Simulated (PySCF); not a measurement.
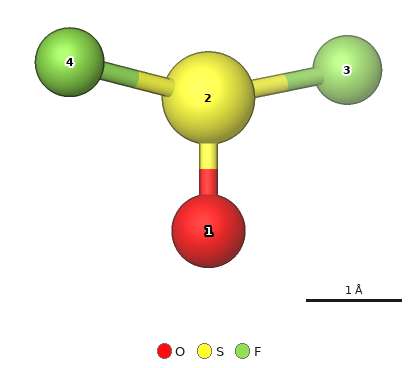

**Figure 1.** The structure as given in the input (ball-and-stick view, seen at a tilt; atoms are numbered from 1 in the order of the input). Bond lengths as drawn: F–S 1.73 Å and O–S 1.40 Å.

# Run report: SOF2, saddle-point search

SOF2 (thionyl fluoride), computed with B3LYP-D3(BJ)/def2-SVP saddle search from the GFN2-xTB point and Hessian, gas phase (PySCF 2.14.0).

The input:
```
{"job": {"xc": "B3LYP", "basis": "def2-SVP", "kind": "refine"}, "charge": 0, "multiplicity": 1}
O      1.159602    -0.337285    -0.165605
S     -0.173655     0.050512     0.024642
F     -0.014457     1.773698     0.100673
F     -0.971490    -1.486926     0.040290
```

The first line tells a small driver script what to run in PySCF; the rest is the geometry in Å.

Machine: 1 CPU thread, shared host.

Launch command:
```bash
OMP_NUM_THREADS=1 python <driver script> task.json out
```

What the program printed:
```
step      E/eV     max force
  0    -18303.74381   4.3502
  1    -18303.89631   0.3443
  2    -18303.90249   0.0727
  3    -18303.90296   0.0073
```

Trajectory as extended XYZ (Å, eV, eV/Å), 4 frames, from step=0 to step=3:
```
4
Properties=species:S:1:pos:R:3:forces:R:3 step=0 energy=-18303.74381
O     1.1596   -0.3373   -0.1656    3.2080  -0.9290  -0.4600
S    -0.1737    0.0505    0.0246   -4.1380   1.2070   0.5870
F    -0.0145    1.7737    0.1007    0.4790  -0.0870  -0.0580
F    -0.9715   -1.4869    0.0403    0.4520  -0.1900  -0.0680
4
Properties=species:S:1:pos:R:3:forces:R:3 step=1 energy=-18303.89631
O     1.1096   -0.3226   -0.1586    0.3270  -0.0960  -0.0490
S    -0.2687    0.0782    0.0391   -0.0800   0.0220   0.0160
F     0.0623    1.7666    0.0902   -0.1810  -0.1740   0.0120
F    -0.9032   -1.5221    0.0293   -0.0660   0.2480   0.0200
4
Properties=species:S:1:pos:R:3:forces:R:3 step=2 energy=-18303.90249
O     1.1303   -0.3285   -0.1615   -0.0700   0.0180   0.0080
S    -0.2528    0.0735    0.0361   -0.0150   0.0040   0.0020
F     0.0407    1.7608    0.0929    0.0420  -0.0170  -0.0040
F    -0.9183   -1.5058    0.0324    0.0430  -0.0050  -0.0060
4
Properties=species:S:1:pos:R:3:forces:R:3 step=3 energy=-18303.90296
O     1.1257   -0.3273   -0.1608    0.0000  -0.0010  -0.0020
S    -0.2568    0.0747    0.0367   -0.0060   0.0020   0.0010
F     0.0451    1.7598    0.0923    0.0040  -0.0060   0.0010
F    -0.9140   -1.5072    0.0318    0.0020   0.0050  -0.0010
```

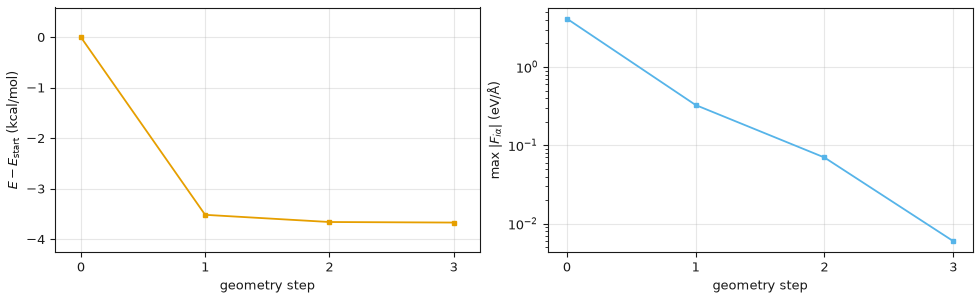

**Figure 2.** Progress of the saddle-point search, step by step (steps are counted from 0).

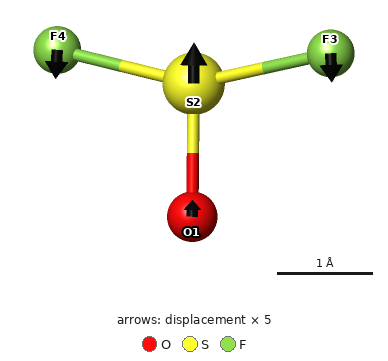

**Figure 3.** The starting structure with the displacements as black arrows, magnified 5 times (ball-and-stick view, seen at a tilt). The two geometries are laid on each other by the best rigid fit. S2 moves most after the best rigid fit: 0.087 Å. Largest moves by element: S 0.087 Å, F 0.062 Å, O 0.036 Å. Among the contacts that change: O1–S2 1.402 → 1.453 Å, S2–F3 1.732 → 1.713 Å. Among the angles that change: F3–S2–F4 157.7° → 167.5°, O1–S2–F3 101.2° → 96.3°. After 3 geometry steps the energy has fallen by 3.67 kcal/mol. Largest force component: 4.1 eV/Å at the start, 0.006 eV/Å at the end. (Atoms are counted from 1 in the order of the input.)

Key numbers:

- outcome: converged
- total energy: −672.656033 hartree
- wall time: 4.8 s
- peak memory: 0.32 GiB

Hardware: one thread of Arm Neoverse V2. The machine was shared with other jobs.
